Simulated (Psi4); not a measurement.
## TiH4: energy and gradient calculation

TiH4, SMILES [H][Ti]([H])([H])[H], computed with SVWN5/def2-SVP, RKS (Psi4 1.11).

The geometry comes from this level: GFN2-xTB.

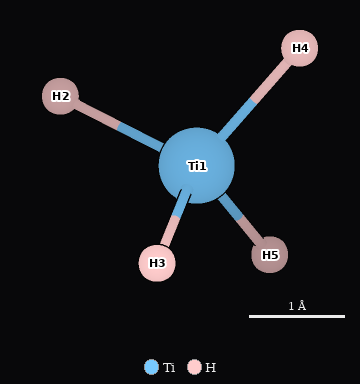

*The input geometry (ball-and-stick view, seen at a tilt; atoms are numbered from 1 in the order of the input). Sticks mark near contacts.*

Bond lengths as drawn: H–Ti 1.73 Å.

Input file (h4ti.dat)
```
memory 1600 mb

molecule mol {
  0 1
  Ti
  H 1 r2
  H 1 r3 2 a3
  H 1 r4 3 a4 2 d4
  H 1 r5 4 a5 2 d5

  r2 = 1.731234
  r3 = 1.731228
  a3 = 109.42929
  r4 = 1.731227
  a4 = 109.50807
  d4 = 119.9566
  r5 = 1.731183
  a5 = 109.44722
  d5 = 120.02549
  units angstrom
  symmetry c1
  no_reorient
  no_com
}

set {
  basis                def2-SVP
  puream               true
  e_convergence        1e-09
  d_convergence        1e-08
  scf_type             pk
  dft_radial_points    99
  dft_spherical_points 590
}

e, wfn = gradient('scf', dft_functional={"name": "SVWN5", "x_functionals": {"LDA_X": {}}, "c_functionals": {"LDA_C_VWN": {}}}, return_wfn=True)
oeprop(wfn, 'LOWDIN_CHARGES', 'DIPOLE', 'MULLIKEN_CHARGES', title='SCF')
print_variables()
```

Machine: 1 thread of Intel Xeon @ 2.90GHz (Ice Lake), 64 GiB of memory available, shared host.

Launched with:
```bash
psi4 h4ti.dat h4ti.out -n 1
```

What the program printed
```
Psi4 1.11 release

gradient() will perform analytic gradient computation.

   => Loading Basis Set <=

    Name: DEF2-SVP
    Role: ORBITAL
    Keyword: BASIS

         ---------------------------------------------------------
                                   SCF
                              RKS Reference
                        1 Threads,   1525 MiB Core
         ---------------------------------------------------------

  ==> Geometry <==

    Molecular point group: c1
    Full point group: C1

    Geometry (in Angstrom), charge = 0, multiplicity = 1:

       Center              X                  Y                   Z               Mass
    ------------   -----------------  -----------------  -----------------  -----------------
         TI           0.000020309511    -0.000000934067    -0.000014544722    47.947941980000
         H            0.000020309511    -0.000000934067     1.731219455278     1.007825032230
         H            0.000020309511     1.632638360411    -0.575895888498     1.007825032230
         H           -1.413816539735    -0.816258535937    -0.576153257736     1.007825032230
         H            1.412809682326    -0.816334451535    -0.578478334261     1.007825032230

  Running in c1 symmetry.

  Rotational constants: A =      2.09376  B =      2.09311  C =      2.09170 [cm^-1]
  Rotational constants: A =  62769.23142  B =  62749.87307  C =  62707.55600 [MHz]
  Nuclear repulsion =   28.021841233529837

  Charge       = 0
  Multiplicity = 1
  Electrons    = 26
  Nalpha       = 13
  Nbeta        = 13

  ==> Algorithm <==

  SCF Algorithm Type is PK.
  DIIS enabled.
  MOM disabled.
  Fractional occupation disabled.
  Guess Type is SAD.
  Energy threshold   = 1.00e-09
  Density threshold  = 1.00e-08
  Integral threshold = 1.00e-12

  ==> Primary Basis <==

  Basis Set: DEF2-SVP
    Blend: DEF2-SVP
    Number of shells: 23
    Number of basis functions: 51
    Number of Cartesian functions: 56
    Spherical Harmonics?: true
    Max angular momentum: 3

  ==> DFT Potential <==

   => LibXC <=

    Version 7.1.2

   => Composite Functional: SVWN5 <=

    Slater exchange
    Vosko, Wilk & Nusair (VWN5)

    Deriv               =              1
    GGA                 =          FALSE
    Meta                =          FALSE

    Exchange Hybrid     =          FALSE
    MP2 Hybrid          =          FALSE

   => Exchange Functionals <=

    1.0000         XC_LDA_X

   => Correlation Functionals <=

    1.0000     XC_LDA_C_VWN

   => LibXC Density Thresholds  <==

    XC_LDA_C_VWN:  1.00E-15
    XC_LDA_X:  1.00E-15

   => Molecular Quadrature <=

    Radial Scheme          =       TREUTLER
    Pruning Scheme         =           NONE
    Nuclear Scheme         =       TREUTLER

    Blocking Scheme        =         OCTREE
    BS radius alpha        =              1
    Pruning alpha          =              1
    Radial Points          =             99
    Spherical Points       =            590
    Total Points           =         282653
    Total Blocks           =           2092
    Max Points             =            256
    Max Functions          =             51
    Weights Tolerance      =       1.00E-15

  ==> Integral Setup <==

  Using in-core PK algorithm.
   Calculation information:
      Number of atoms:                   5
      Number of AO shells:              23
      Number of primitives:             49
      Number of atomic orbitals:        56
      Number of basis functions:        51

      Integral cutoff                 1.00e-12
      Number of threads:                 1

  Performing in-core PK
  Using 1759602 doubles for integral storage.
  We computed 38226 shell quartets total.
  Whereas there are 38226 unique shell quartets.

  ==> DiskJK: Disk-Based J/K Matrices <==

    J tasked:                  Yes
    K tasked:                   No
    wK tasked:                  No
    Memory [MiB]:             1050
    Schwarz Cutoff:          1E-12

  Cached 100.0% of DFT collocation blocks in 0.092 [GiB].

  Minimum eigenvalue in the overlap matrix is 2.8864307184E-02.
  Reciprocal condition number of the overlap matrix is 7.5007797111E-03.
    Using symmetric orthogonalization.

  ==> Pre-Iterations <==

  SCF Guess: Superposition of Atomic Densities via on-the-fly atomic UHF (no occupation information).

   -------------------------
    Irrep   Nso     Nmo
   -------------------------
     A         51      51
   -------------------------
    Total      51      51
   -------------------------

  ==> Iterations <==

                        Total Energy        Delta E     RMS |[F,P]|

   @RKS iter SAD:  -849.16087676340635   -8.49161e+02   0.00000e+00
   @RKS iter   1:  -849.50374604663250   -3.42869e-01   3.29663e-03 ADIIS/DIIS
   @RKS iter   2:  -849.48742532010840    1.63207e-02   5.06301e-03 ADIIS/DIIS
   @RKS iter   3:  -849.47843388514104    8.99143e-03   4.98358e-03 ADIIS/DIIS
   @RKS iter   4:  -849.52813043297908   -4.96965e-02   1.08853e-03 ADIIS/DIIS
   @RKS iter   5:  -849.52971951697702   -1.58908e-03   5.68481e-04 ADIIS/DIIS
   @RKS iter   6:  -849.53029709020859   -5.77573e-04   7.01624e-05 DIIS
   @RKS iter   7:  -849.53030565056940   -8.56036e-06   1.39588e-05 DIIS
   @RKS iter   8:  -849.53030601355056   -3.62981e-07   1.73894e-06 DIIS
   @RKS iter   9:  -849.53030601862554   -5.07498e-09   5.38224e-07 DIIS
   @RKS iter  10:  -849.53030601919136   -5.65819e-10   6.48847e-08 DIIS
   @RKS iter  11:  -849.53030601919932   -7.95808e-12   3.21598e-09 DIIS
  Energy and wave function converged.

  ==> Post-Iterations <==

   Electrons on quadrature grid:
      Ntotal   =   26.0000000896 ; deviation = 8.961e-08

    Orbital Energies [Eh]
    ---------------------

    Doubly Occupied:

       1A   -177.261899     2A    -19.478854     3A    -16.313070
       4A    -16.313065     5A    -16.313060     6A     -2.261689
       7A     -1.427025     8A     -1.427007     9A     -1.426996
      10A     -0.304756    11A     -0.272411    12A     -0.272390
      13A     -0.272380

    Virtual:

      14A     -0.171197    15A     -0.171185    16A     -0.121857
      17A     -0.121826    18A     -0.121756    19A      0.022752
      20A      0.108133    21A      0.108253    22A      0.108310
      23A      0.126697    24A      0.403700    25A      0.403708
      26A      0.403727    27A      0.443695    28A      0.443720
      29A      0.551259    30A      0.771925    31A      0.771976
      32A      0.772082    33A      1.100026    34A      1.100066
      35A      1.100155    36A      1.296252    37A      1.296390
      38A      1.296701    39A      1.366479    40A      1.583150
      41A      1.583522    42A      1.583683    43A      1.634310
      44A      1.634695    45A      1.770529    46A      1.770727
      47A      1.770815    48A      2.076603    49A      2.076853
      50A      2.077381    51A      2.229966

    Final Occupation by Irrep:
              A
    DOCC [    13 ]
    NA   [    13 ]
    NB   [    13 ]

  @RKS Final Energy:  -849.53030601919932

   => Energetics <=

    Nuclear Repulsion Energy =             28.0218412335298375
    One-Electron Energy =               -1220.4554534826870622
    Two-Electron Energy =                 384.1711650013896246
    DFT Exchange-Correlation Energy =     -41.2678587714317473
    Empirical Dispersion Energy =           0.0000000000000000
    VV10 Nonlocal Energy =                  0.0000000000000000
    Total Energy =                       -849.5303060191993154

Computation Completed

Properties will be evaluated at   0.000000,   0.000000,   0.000000 [a0]

Properties computed using the SCF density matrix

 Multipole Moments:

 ------------------------------------------------------------------------------------
     Multipole            Electronic (a.u.)      Nuclear  (a.u.)        Total (a.u.)
 ------------------------------------------------------------------------------------

 L = 1.  Multiply by 2.5417464519 to convert [e a0] to [Debye]
 Dipole X            :          0.0014819           -0.0009816            0.0005003
 Dipole Y            :         -0.0000734            0.0000451           -0.0000282
 Dipole Z            :         -0.0010601            0.0007030           -0.0003572
 Magnitude           :                                                    0.0006153

 ------------------------------------------------------------------------------------

	total time  =          3 seconds =       0.05 minutes

         ------------------------------------------------------------
                                   SCF GRAD
         ------------------------------------------------------------

  ==> Geometry <==

    Molecular point group: c1
    Full point group: C1

    Geometry (in Angstrom), charge = 0, multiplicity = 1:

       Center              X                  Y                   Z               Mass
    ------------   -----------------  -----------------  -----------------  -----------------
         TI           0.000020309511    -0.000000934067    -0.000014544722    47.947941980000
         H            0.000020309511    -0.000000934067     1.731219455278     1.007825032230
         H            0.000020309511     1.632638360411    -0.575895888498     1.007825032230
         H           -1.413816539735    -0.816258535937    -0.576153257736     1.007825032230
         H            1.412809682326    -0.816334451535    -0.578478334261     1.007825032230

  Nuclear repulsion =   28.021841233529837

  ==> Basis Set <==

  Basis Set: DEF2-SVP
    Blend: DEF2-SVP
    Number of shells: 23
    Number of basis functions: 51
    Number of Cartesian functions: 56
    Spherical Harmonics?: true
    Max angular momentum: 3

  ==> DirectJKGrad: Integral-Direct SCF Gradients <==

    Gradient:                    1
    J tasked:                  Yes
    K tasked:                   No
    wK tasked:                  No
    Integrals threads:           1
    Schwarz Cutoff:          1E-12

  ==> DFT Potential <==

   => LibXC <=

    Version 7.1.2

   => Composite Functional: SVWN5 <=

    Slater exchange
    Vosko, Wilk & Nusair (VWN5)

    Deriv               =              1
    GGA                 =          FALSE
    Meta                =          FALSE

    Exchange Hybrid     =          FALSE
    MP2 Hybrid          =          FALSE

   => Exchange Functionals <=

    1.0000         XC_LDA_X

   => Correlation Functionals <=

    1.0000     XC_LDA_C_VWN

   => LibXC Density Thresholds  <==

    XC_LDA_C_VWN:  1.00E-15
    XC_LDA_X:  1.00E-15

   => Molecular Quadrature <=

    Radial Scheme          =       TREUTLER
    Pruning Scheme         =           NONE
    Nuclear Scheme         =       TREUTLER

    Blocking Scheme        =         OCTREE
    BS radius alpha        =              1
    Pruning alpha          =              1
    Radial Points          =             99
    Spherical Points       =            590
    Total Points           =         282653
    Total Blocks           =           2092
    Max Points             =            256
    Max Functions          =             51
    Weights Tolerance      =       1.00E-15

  -Total Gradient:
     Atom            X                  Y                   Z
    ------   -----------------  -----------------  -----------------
       1        0.000028518816    -0.000004379516    -0.000019750104
       2       -0.000016758634     0.000010993052     0.007133949237
       3        0.000003774453     0.006730671728    -0.002357861765
       4       -0.005821295034    -0.003374373186    -0.002365348970
       5        0.005805684021    -0.003363163790    -0.002390930297

	total time  =          1 seconds =       0.02 minutes

Properties will be evaluated at   0.000000,   0.000000,   0.000000 [a0]

Properties computed using the SCF density matrix

 Multipole Moments:

 ------------------------------------------------------------------------------------
     Multipole            Electronic (a.u.)      Nuclear  (a.u.)        Total (a.u.)
 ------------------------------------------------------------------------------------

 L = 1.  Multiply by 2.5417464519 to convert [e a0] to [Debye]
 Dipole X            :          0.0014819           -0.0009816            0.0005003
 Dipole Y            :         -0.0000734            0.0000451           -0.0000282
 Dipole Z            :         -0.0010601            0.0007030           -0.0003572
 Magnitude           :                                                    0.0006153

 ------------------------------------------------------------------------------------
  Mulliken Charges: (a.u.)
   Center  Symbol    Alpha    Beta     Spin     Total
       1    TI    10.73845 10.73845  0.00000  0.52311
       2     H     0.56537  0.56537  0.00000 -0.13074
       3     H     0.56539  0.56539  0.00000 -0.13079
       4     H     0.56538  0.56538  0.00000 -0.13075
       5     H     0.56541  0.56541  0.00000 -0.13083

   Total alpha = 13.00000, Total beta = 13.00000, Total charge =  0.00000

  Lowdin Charges: (a.u.)
   Center  Symbol    Alpha    Beta     Spin     Total
       1    TI    10.81620 10.81620  0.00000  0.36760
       2     H     0.54594  0.54594  0.00000 -0.09188
       3     H     0.54595  0.54595  0.00000 -0.09190
       4     H     0.54594  0.54594  0.00000 -0.09189
       5     H     0.54596  0.54596  0.00000 -0.09192

  Total alpha = 13.00000, Total beta = 13.00000, Total charge = -0.00000

  Variable Map:
  ----------------------------------------------------------------------------
  "CURRENT ENERGY"              =>    -849.530306019199
  "CURRENT REFERENCE ENERGY"    =>    -849.530306019199
  "DD SOLVATION ENERGY"         =>       0.000000000000
  "DFT FUNCTIONAL TOTAL ENERGY" =>    -849.530306019199
  "DFT TOTAL ENERGY"            =>    -849.530306019199
  "DFT VV10 ENERGY"             =>       0.000000000000
  "DFT XC ENERGY"               =>     -41.267858771432
  "GRID ELECTRONS ALPHA"        =>      13.000000044805
  "GRID ELECTRONS BETA"         =>      13.000000044805
  "GRID ELECTRONS TOTAL"        =>      26.000000089609
  "NUCLEAR REPULSION ENERGY"    =>      28.021841233530
  "ONE-ELECTRON ENERGY"         =>   -1220.455453482687
  "PCM POLARIZATION ENERGY"     =>       0.000000000000
  "PE ENERGY"                   =>       0.000000000000
  "SCF ITERATION ENERGY"        =>    -849.530306019199
  "SCF ITERATIONS"              =>      11.000000000000
  "SCF TOTAL ENERGY"            =>    -849.530306019199
  "TWO-ELECTRON ENERGY"         =>     384.171165001390
  "XC GRID RADIAL POINTS"       =>      99.000000000000
  "XC GRID SPHERICAL POINTS"    =>     590.000000000000
  "XC GRID TOTAL POINTS"        =>  282653.000000000000

  Array Variable Map:
  ----------------------------------------------------------------------------
  "CURRENT DIPOLE"              =>       0.000500295621 ... -0.000357158203 1 by 3
  "CURRENT GRADIENT"            =>       0.000028518816 ... -0.002390930297 5 by 3
  "DFT TOTAL GRADIENT"          =>       0.000028518816 ... -0.002390930297 5 by 3
  "SCF DIPOLE"                  =>       0.000500295621 ... -0.000357158203 1 by 3
  "SCF TOTAL ENERGIES"          =>    -849.160876763406 ... -849.530306019199 1 by 12
  "SCF TOTAL GRADIENT"          =>       0.000028518816 ... -0.002390930297 5 by 3

    Psi4 run time: 0:00:04.49
```

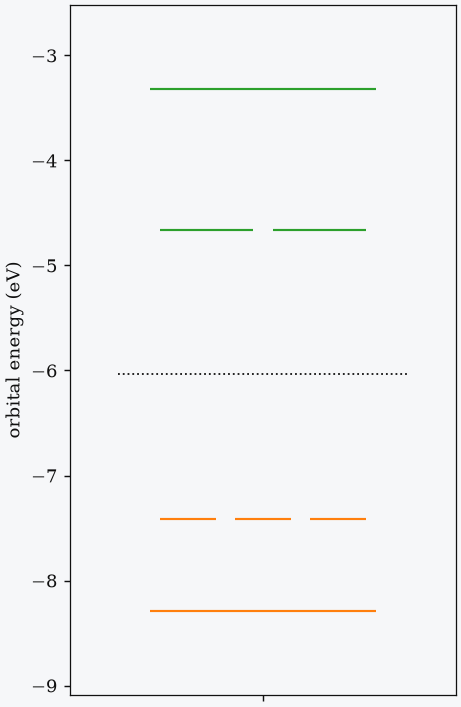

*Orbital energies near the frontier; the dotted line parts filled from empty levels, and levels within 0.02 eV of each other stand side by side.*

Highest filled −7.41 eV, lowest empty −4.66 eV, 2.75 eV apart.

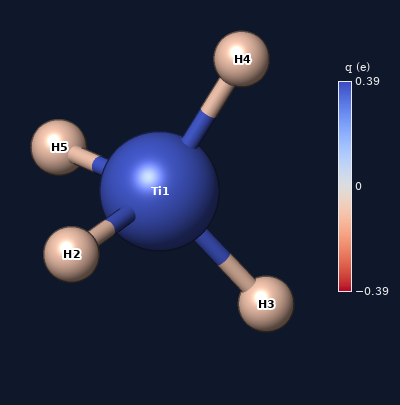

*Löwdin charges, as the colour of each atom (ball-and-stick view, seen at an oblique angle; atoms are numbered from 1 in the order of the input).*

By element: Ti +0.37 and H −0.09 e.

Summary

```json
{"quantity": "outcome", "value": "converged"}
{"quantity": "total energy", "value": "−849.530306 hartree"}
{"quantity": "basis functions", "value": "51"}
{"quantity": "largest force", "value": "0.367 eV/Å"}
{"quantity": "HOMO", "value": "−7.41 eV"}
{"quantity": "LUMO", "value": "−4.66 eV"}
{"quantity": "dipole moment", "value": "0.00 D"}
{"quantity": "wall time", "value": "6 s"}
{"quantity": "peak memory", "value": "0.35 GiB"}
```
